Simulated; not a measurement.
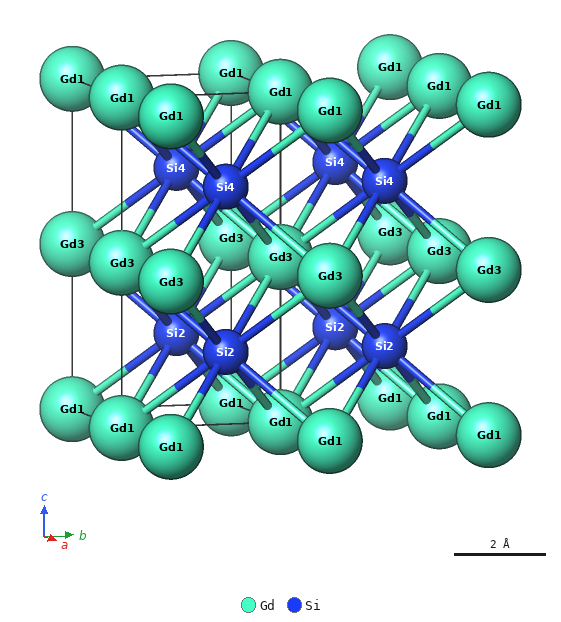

Fig. 1: The structure as given in the input (ball-and-stick view of the cell of the calculation, repeated 2 × 2 × 1, seen slightly off an axis; atoms are numbered from 1 in the order of the input). An atom can appear more than once, as a periodic image.

GdSi: geometry relaxation

GdSi (Pm-3m, 4 atoms in the cell), computed with DFT PBE, scalar-relativistic, plane waves, PAW, spin-polarised.

The structure was built on a prototype by a generator; it need not be a known phase. It belongs to a series of runs on one base structure; here: volume × 1.100. Figures and captions count atoms from 1; the log counts them from 0 in places.

### Input file
```yaml
crystal:
  lattice:
    - [3.6753310582, 0.0, 0.0]
    - [0.0, 3.6753310582, 0.0]
    - [0.0, 0.0, 7.3506621164]
  atoms:
    - { symbol: Gd, position: [0.0, 0.0, 0.0], spin: 7.71 }
    - { symbol: Si, position: [0.5, 0.5, 0.25] }
    - { symbol: Gd, position: [0.0, 0.0, 0.5], spin: -7.71 }
    - { symbol: Si, position: [0.5, 0.5, 0.75] }
basis:
  ecutwfc: 420
  ecutrho_ratio: 4
kpoints:
  mp_grid: { grid: [10, 10, 5] }
hamiltonian:
  xc: pbe
scf:
  occupations: { method: gaussian, width: 0.05 }
output:
  forces: true
  stress: true
  eigenvalues: true
  populations: true
magnetization:
  spin_polarized: true
relax:
  f_tol: 0.01
  max_steps: 40
  cell: { stress_tol: 0.1, fix: [volume] }
```

Hardware: 2 threads of Arm Neoverse V2, 24 GiB of memory available, shared host.

Run as:
```bash
dft run input.yaml --threads 2 --pin off --max-ram 2662MiB --backend cpu --events-out ev --progress --plain --runs-dir out
```

### What the program printed
```
Gd: projections on atomic orbitals take those of the free atom [Kr 4d10] 4f7 5s2 5p6 5d1 6s2, of charge +0.00 (hamiltonian.pseudopotentials.projection_atoms); the dataset's partial waves leave at most 2.5e-4 of an orbital's norm unspanned inside its sphere
Engine: dft, aarch64-unknown-linux-gnu
Pseudopotentials: kind: paw
Pseudopotential: Gd, paw, valence charge 18, recommended cutoff 420 eV (normal), Gd.paw
Pseudopotential: Si, paw, valence charge 4, recommended cutoff 420 eV (normal), Si.paw
Functional definition: PBE
  parameter kappa = 0.804
  parameter beta = 0.06672455060314922
  exchange = pbe_x(kappa = kappa, mu = beta*pi^2/3)
  correlation = pbe_c(beta = beta)
Crystal: 4 atoms, lattice volume = 99.293 Å³
Basis set: ecut = 420 eV, 1921 PW (Γ), exchange–correlation on 50×50×100 points (8 copies of the dense FFT grid, shifted against one another)
Bands: 36, of which v1, the nominal top of the filled ones, is band 22 counted from 1 (21 counted from 0)
Symmetry: 16 space group operations
Space group: P4/mmm (ITA 123), of the structure as read, at distance tolerance 4.6e-5 Å
Magnetic group: BNS 123.348 (UNI 1008), of the structure as read, at distance tolerance 4.6e-5 Å
k-points: 63 of 500
Non-local potential: Gd, projectors of the file, l = 0: 3, l = 1: 2, l = 2: 2, l = 3: 3
Non-local potential: Si, projectors of the file, l = 0: 2, l = 1: 2, l = 2: 2
PAW form: soft (Blöchl's): semilocal exchange-correlation on the pseudo side does not see the compensation charge
PAW one-centre angular grid: Gd, 590 points (default); XC on 64 Gauss nodes
PAW one-centre angular grid: Si, 110 points (default); XC on 64 Gauss nodes
Initial density: superposition of atomic densities (chi_scale 0.1, normalization cell)
Starting moments: Σ|m| = 15.42 μB on 2 of 4 sites
Starting magnetic order: antiferromagnet; a translation exchanges its spin sublattices: spin-degenerate at every k-point
Initial wavefunctions: pseudopotential atomic-orbital guess
Functional: x = pbe(κ = 0.804, μ = 0.2195149727645171), c = pbe(β = 0.06672455060314922)
SCF iter   1: F=—  HF=-19937.546910 eV  |F-HF|=—  |Δ(HF+E_count)|=         —  Δρ=2.16e-2 (↑2.16e-2 ↓2.16e-2)  dr2=1.49e0  dr2_m=2.28e-1  M=0.000 μB ∫|m|=14.143 μB  β_m=0.30  ethr=3.10e-3  ⟨swp⟩=6.0  Hψ=9368  notcnv=0  defer=65
Mixer restart at iter 1: flushing history
preconditioner: auto → Kerker (q_TF=auto, 2.382 Å⁻¹)  [metal: Δε(μ)=0.006 eV  Ē_g=10.358 eV  σ=0.050 eV  W_gap=0.07  n_scr=16 (ndim 8)  ℏωp=23.6 eV  f_vac=0.000  D(μ)=5.56/eV (n_scr^D=54)]
spin=Collinear: Kerker preconditioning applied to the charge; magnetization (m = ρ↑ − ρ↓) channel mixes plain (no charge-response kernel on spin).
SCF iter   2: F=—  HF=-19937.648866 eV  |F-HF|=—  |Δ(HF+E_count)|=   1.02e-1  Δρ=1.69e-2 (↑1.69e-2 ↓1.69e-2)  dr2=8.52e-1  dr2_m=1.52e-1  M=0.000 μB ∫|m|=14.191 μB  β_m=0.56  ethr=3.10e-3  ⟨swp⟩=2.1  Hψ=3269  notcnv=0  defer=319
SCF iter   3: F=—  HF=-19937.726615 eV  |F-HF|=—  |Δ(HF+E_count)|=   7.77e-2  Δρ=6.51e-3 (↑6.51e-3 ↓6.51e-3)  dr2=1.82e-1  dr2_m=5.39e-3  M=0.000 μB ∫|m|=14.390 μB  β_m=0.52  ethr=1.94e-3  ⟨swp⟩=3.2  Hψ=3815  notcnv=0  defer=347
SCF iter   4: F=—  HF=-19937.710661 eV  |F-HF|=—  |Δ(HF+E_count)|=   1.60e-2  Δρ=1.88e-3 (↑1.88e-3 ↓1.88e-3)  dr2=8.15e-3  dr2_m=1.32e-3  M=0.000 μB ∫|m|=14.452 μB  β_m=0.76  ethr=4.13e-4  ⟨swp⟩=3.3  Hψ=5245  notcnv=0  defer=280
SCF iter   5: F=—  HF=-19937.715506 eV  |F-HF|=—  |Δ(HF+E_count)|=   4.84e-3  Δρ=4.97e-4 (↑4.97e-4 ↓4.97e-4)  dr2=8.06e-4  dr2_m=8.26e-5  M=0.000 μB ∫|m|=14.491 μB  β_m=0.88  ethr=1.85e-5  ⟨swp⟩=2.0  Hψ=4236  notcnv=0  defer=280
SCF iter   6: F=—  HF=-19937.715617 eV  |F-HF|=—  |Δ(HF+E_count)|=   1.11e-4  Δρ=1.51e-4 (↑1.51e-4 ↓1.51e-4)  dr2=5.13e-5  dr2_m=5.90e-6  M=0.000 μB ∫|m|=14.509 μB  β_m=0.94  ethr=1.83e-6  ⟨swp⟩=2.0  Hψ=3658  notcnv=0  defer=280
SCF iter   7: F=—  HF=-19937.715596 eV  |F-HF|=—  |Δ(HF+E_count)|=   2.12e-5  Δρ=3.12e-5 (↑3.12e-5 ↓3.12e-5)  dr2=2.37e-6  dr2_m=3.60e-7  M=0.000 μB ∫|m|=14.513 μB  β_m=0.97  ethr=1.16e-7  ⟨swp⟩=2.0  Hψ=3659  notcnv=0  defer=280
SCF iter   8: F=—  HF=-19937.715598 eV  |F-HF|=—  |Δ(HF+E_count)|=   2.48e-6  Δρ=9.68e-6 (↑9.68e-6 ↓9.68e-6)  dr2=1.60e-7  dr2_m=6.55e-8  M=0.000 μB ∫|m|=14.515 μB  β_m=0.99  ethr=5.38e-9  ⟨swp⟩=2.0  Hψ=3662  notcnv=0  defer=280
SCF iter   9: F=—  HF=-19937.715598 eV  |F-HF|=—  |Δ(HF+E_count)|=   2.84e-7  Δρ=2.40e-6 (↑2.40e-6 ↓2.40e-6)  dr2=1.13e-8  dr2_m=3.34e-9  M=0.000 μB ∫|m|=14.516 μB  β_m=0.99  ethr=3.64e-10  ⟨swp⟩=2.1  Hψ=3630  notcnv=0  defer=280
SCF iter  10: F=-19937.715598 eV  HF=-19937.715598 eV  |F-HF|=8.37e-11  |Δ(HF+E_count)|=   2.59e-8  Δρ=5.31e-7 (↑5.31e-7 ↓5.31e-7)  dr2=4.88e-10  dr2_m=1.71e-10  M=0.000 μB ∫|m|=14.516 μB  ethr=2.56e-11  ⟨swp⟩=10.5  Hψ=11242  notcnv=0
SCF 1 converged in 10 iterations: F = -19937.715598 eV  dr2 = 4.88e-10
  greatest PAW one-centre occupation: 0.999 electrons in one spin orbital (limit 2), on the Gd atom at site 2 (counted from 0), in its partial waves of l = 0
relax step   1: F+E_penalty+E_count = -19937.71559848 eV  Δ(F+E_penalty+E_count) = +0.000e0 eV  max|allowed force component| = 1.578e-30 eV/Å  Δτ_max = 0.0000 Å  P = -5.395 GPa  Ω = 99.293 Å³  fix = [volume]  reactions: volume -5.395 GPa  (10 SCF iters, dr2 threshold 1.00e-7 eV, accepted)
Initial density: handed on by an earlier stage of this run
Starting moments: Σ|m| = 15.42 μB on 2 of 4 sites; this step starts from the density that it was given
Initial wavefunctions: pseudopotential atomic-orbital guess (no wavefunctions were taken with the density)
iter 1 solved again at ethr=2.63e-9 eV; its pass at ethr=3.10e-3 eV (dr2=1.16e-6 eV) is discarded
SCF iter   1: F=—  HF=-19937.715597 eV  |F-HF|=—  |Δ(HF+E_count)|=         —  Δρ=3.68e-7 (↑3.68e-7 ↓3.68e-7)  dr2=1.94e-10  dr2_m=9.02e-11  M=0.000 μB ∫|m|=14.516 μB  β_m=0.65  ethr=2.63e-9  ⟨swp⟩=4.8  Hψ=17921  notcnv=0
preconditioner: auto → Kerker (q_TF=auto, 2.382 Å⁻¹)  [metal: Δε(μ)=0.011 eV  Ē_g=10.628 eV  σ=0.050 eV  W_gap=0.13  n_scr=16 (ndim 8)  ℏωp=23.6 eV  f_vac=0.000  D(μ)=6.47/eV (n_scr^D=60)]
spin=Collinear: Kerker preconditioning applied to the charge; magnetization (m = ρ↑ − ρ↓) channel mixes plain (no charge-response kernel on spin).
SCF iter   2: F=—  HF=-19937.715598 eV  |F-HF|=—  |Δ(HF+E_count)|=   1.31e-6  Δρ=2.44e-7 (↑2.44e-7 ↓2.44e-7)  dr2=1.08e-10  dr2_m=3.91e-11  M=0.000 μB ∫|m|=14.516 μB  β_m=0.65  ethr=1.00e-12  ⟨swp⟩=3.3  Hψ=4803  notcnv=0
SCF iter   3: F=-19937.715598 eV  HF=-19937.715598 eV  |F-HF|=7.28e-12  |Δ(HF+E_count)|=  2.51e-10  Δρ=1.57e-7 (↑1.57e-7 ↓1.57e-7)  dr2=4.77e-11  dr2_m=1.51e-11  M=0.000 μB ∫|m|=14.516 μB  ethr=1.00e-12  ⟨swp⟩=5.0  Hψ=9839  notcnv=0
SCF 2 converged in 3 iterations: F = -19937.715598 eV  dr2 = 4.77e-11
relax step   2: F+E_penalty+E_count = -19937.71559848 eV  Δ(F+E_penalty+E_count) = -4.729e-10 eV  max|allowed force component| = 2.200e-30 eV/Å  Δτ_max = 0.0000 Å  P = -5.395 GPa  Ω = 99.293 Å³  fix = [volume]  reactions: volume -5.395 GPa  stress off target by 6.81e-2 GPa on what of the cell is left free  SCF on the basis re-selected at this cell (its energy is not comparable with the rows above)  (3 SCF iters)
```

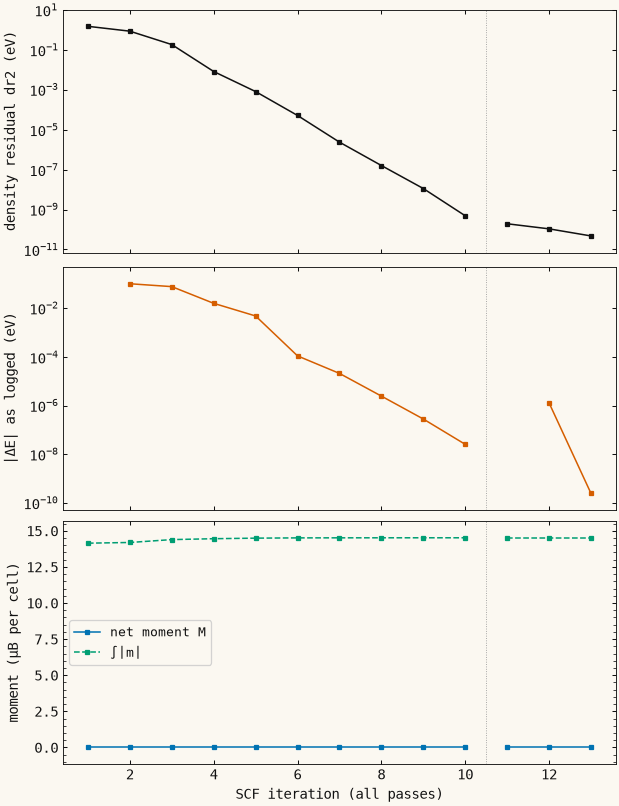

Fig. 2: Convergence of the self-consistent field: density residual dr2, size of the energy change and magnetic moment against the SCF iteration. The dotted lines part the SCF passes of the relaxation: geometry steps, rejected trials and re-solves on a re-selected basis. The passes take 10 and 3 iterations. The net moment stays at 0.0 μB per cell.

```
basis re-selected at this cell: Δ(F+E_penalty+E_count) = -4.729e-10 eV, ΔP = -0.000 GPa vs the last step (what re-selecting the basis moved, of the pressure what is left beyond the Pulay correction that the steps carried, after the strain that the cell walked since its last selection, with what the two solves' SCF thresholds leave and, on support functions, any second-order correction that the steps lacked; it is no measure of the basis error at this ecutwfc). This SCF's stress stands 6.81e-2 GPa from its target on what of the cell is left free (relax.cell.stress_tol is 1.00e-1 GPa) and its largest allowed force component is 2.20e-30 eV/Å (relax.f_tol is 1.00e-2 eV/Å): within both
SCF converged after 3 iterations
Magnetization: 0.0000 μB (22.0000 up, 22.0000 down)
Absolute magnetization: 14.5181 μB (∫|ρ↑−ρ↓|, with the PAW one-centre terms)
Spin contamination: 7.1482 ħ² per cell (⟨S²⟩ above its minimum at these occupations)
Per-site moments (μB) at R_I (Å): [(7.009749054953126, 1.3129586512841467), (1.3151362664035666e-16, 1.3129586512841467), (-7.009749054953126, 1.3129586512841467), (-1.3621416263415646e-16, 1.3129586512841467)]
Free energy (F): -19937.715598 eV
Harris-Foulkes:  -19937.715598 eV  (|F-HF|=7.28e-12)
Internal energy: -19937.707512 eV  (E = F + TS)
E sigma→0 (E₀):  -19937.711555 eV
Entropy (-TS):   -0.008086 eV (-2.022 meV/atom)
Fermi energy:    10.993758 eV
--- Per-component energies (eV) ---
  E_band       = -58.889909
  E_kinetic    = 875.735912
  E_local      = -4675.255519  (includes V_loc(G=0)·N_el)
  E_nonlocal   = 636.570857
  E_hartree    = 1957.496565
  E_xc         = -573.346701
  E_vxc        = -594.641086  (∫ρ·V_xc dr)
  E_paw        = -13926.930704  (= ΣΔE_a)
  E_vpaw       = -216.292684  (= ΣTr[D̂ρ^β])
  E_aug_tail   = 0.000014  (compensation charges beyond the density's cutoff)
  E_ewald      = -4231.977936
  E_smearing   = -0.008086  (= −TS)
  E_closure    = 0.000000  (closes the sum)
  Σ components = -19937.715598   (vs F -19937.715598, Δ=0.00e0)
--- Forces (eV/Å), atoms counted from 1 ---
  atom   1  Gd    -0.00000000     0.00000000     0.00000000
  atom   2  Si     0.00000000    -0.00000000    -0.00000000
  atom   3  Gd    -0.00000000     0.00000000     0.00000000
  atom   4  Si     0.00000000    -0.00000000     0.00000000
  max |Σ_I F_I| component: 8.55e-30 eV/Å
--- Stress (GPa, compression-positive) ---
       -5.360918       0.000000       0.000000
        0.000000      -5.360918       0.000000
        0.000000       0.000000      -5.463052
  P = ⅓ Tr σ = -5.3950 GPa (-53.950 kbar)
--- Band table (eV; the first three rows and the last of 126) ---
  k-point 0 ↑: bands = ["-34.1686", "-31.0850", "-11.6675", "-11.4747", "-11.4747", "-9.4059", "-9.1615", "-9.1615", "1.9992", "3.9085", "6.4434", "6.4677", "6.4677", "6.4690", "6.4971", "6.4971", "6.5501", "6.5640", "10.2196", "10.3674", "10.9258", "10.9258", "11.3527", "11.4204", "11.4204", "11.5308", "11.6157", "11.6464", "11.6511", "11.6511", "12.7482", "12.7482", "12.7486", "14.7536", "15.0431", "15.0431"]
  k-point 1 ↑: bands = ["-34.1686", "-31.0851", "-11.6631", "-11.4747", "-11.4747", "-9.4136", "-9.1616", "-9.1616", "2.1236", "3.5979", "6.4398", "6.4432", "6.4677", "6.4677", "6.4965", "6.4965", "6.5639", "7.0316", "10.0908", "10.2612", "10.9865", "10.9865", "11.3449", "11.4566", "11.4566", "11.4794", "11.6039", "11.6153", "11.6520", "11.6520", "12.5333", "12.5333", "12.6693", "14.7714", "15.2919", "15.2919"]
  k-point 2 ↑: bands = ["-34.1686", "-31.0851", "-11.6559", "-11.4746", "-11.4746", "-9.4262", "-9.1617", "-9.1617", "2.4779", "3.0137", "6.4341", "6.4430", "6.4677", "6.4677", "6.4957", "6.4957", "6.5639", "8.0261", "9.2008", "10.3408", "11.0844", "11.0844", "11.3405", "11.3900", "11.5842", "11.5941", "11.5941", "11.6148", "11.6648", "11.6648", "12.1279", "12.1279", "13.0035", "14.0355", "14.8022", "15.8300"]
  k-point 62 ↓: bands = ["-34.1356", "-31.0431", "-11.7575", "-11.7575", "-11.5721", "-9.5043", "-9.5043", "-9.3118", "4.3619", "4.7851", "6.4382", "6.4382", "6.4854", "6.4854", "6.4960", "6.5165", "6.5690", "8.1056", "8.1056", "8.5346", "8.5346", "9.3334", "10.6866", "11.2626", "11.5817", "11.5817", "11.7350", "11.7350", "11.7470", "11.7902", "11.9512", "12.7449", "13.7776", "13.7776", "14.3537", "14.3537"]
--- Relaxed structure (1 steps of the walk, 1 accepted, 1 SCFs on fresh bases) ---
  F+E_penalty+E_count = -19937.71559848 eV   max|allowed force component| = 2.200e-30 eV/Å   (the final SCF, on the basis selected at the relaxed cell)
  cell:  # Å, volume = 99.2932 Å³
    - [3.6753310582, 0.0, 0.0]
    - [0.0, 3.6753310582, 0.0]
    - [0.0, 0.0, 7.3506621164]
  atoms:
    - { symbol: Gd, position: [0.0, 0.0, 0.0] }
    - { symbol: Si, position: [0.5, 0.5, 0.25] }
    - { symbol: Gd, position: [0.0, 0.0, 0.5] }
    - { symbol: Si, position: [0.5, 0.5, 0.75] }
--- Löwdin populations: 4 sites ---
  site symbol       q [e]    m [muB]
     0     Gd     17.6293     7.2080
     1     Si      4.3169    -0.0000
     2     Gd     17.6293    -7.2080
     3     Si      4.3169    -0.0000
  spilling = 0.002442 (of n_electrons = 44.000000)
```

### Trajectory as extended XYZ (Å, eV, eV/Å), 2 frames, from step=1 to step=2
```
4
Lattice="3.6753 0.0000 0.0000 0.0000 3.6753 0.0000 0.0000 0.0000 7.3507" Properties=species:S:1:pos:R:3:forces:R:3 step=1 energy=-19937.71560 pressure_GPa=-5.39
Gd    0.0000    0.0000    0.0000    0.0000   0.0000   0.0000
Si    1.8377    1.8377    1.8377    0.0000   0.0000   0.0000
Gd    0.0000    0.0000    3.6753    0.0000   0.0000   0.0000
Si    1.8377    1.8377    5.5130    0.0000   0.0000   0.0000
4
Lattice="3.6753 0.0000 0.0000 0.0000 3.6753 0.0000 0.0000 0.0000 7.3507" Properties=species:S:1:pos:R:3:forces:R:3 step=2 energy=-19937.71560 pressure_GPa=-5.39
Gd    0.0000    0.0000    0.0000    0.0000   0.0000   0.0000
Si    1.8377    1.8377    1.8377    0.0000   0.0000   0.0000
Gd    0.0000    0.0000    3.6753    0.0000   0.0000   0.0000
Si    1.8377    1.8377    5.5130    0.0000   0.0000   0.0000
```

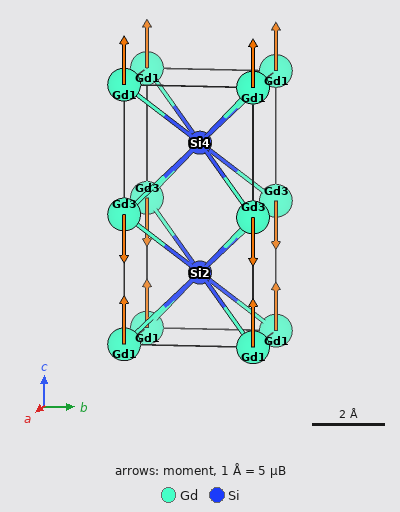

Fig. 3: Magnetic moments of the sites as orange arrows (ball-and-stick view of the cell of the calculation, seen slightly off an axis; atoms are numbered from 1 in the order of the input); small moments hardly show. The run is collinear, so the axis drawn is arbitrary. Site moments: Gd1 (7.01 μB); Gd3 (−7.01 μB). They are counted near the atoms and needn't add up to the moment of the cell.

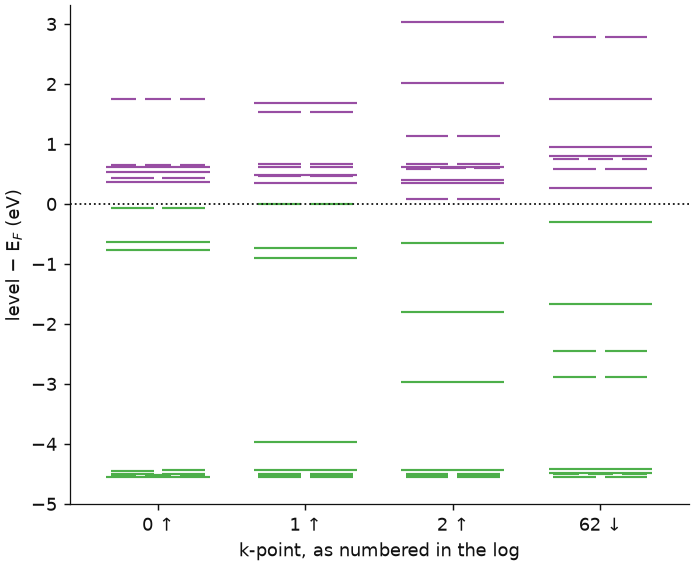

Fig. 4: Kohn–Sham levels near the Fermi level (dotted) at the few k-points that the log prints; levels within 0.02 eV of each other stand side by side. The system is metallic on the full mesh.

### Key numbers

- outcome: converged
- space group (tolerance 0.01 Å): Pm-3m (221)
- electrons treated: 44
- free energy: −19937.7156 eV
- Fermi energy: 10.994 eV
- gap on the k-point mesh: none (metallic)
- net moment of the cell: 0.00 μB
- integrated absolute moment: 14.52 μB
- pressure: −5.39 GPa
- final volume: 99.29 Å³
- largest force (length of the vector) at the end: under 0.001 eV/Å
- final cell: a = 3.675 Å, b = 3.675 Å, c = 7.351 Å, α = 90.00°, β = 90.00°, γ = 90.00°
- wall time: 20 s (CPU time 39 s)
- peak memory: 0.61 GiB

### Remarks

The cell is under a tension of 5.4 GPa at this level, so it is not at its equilibrium volume.
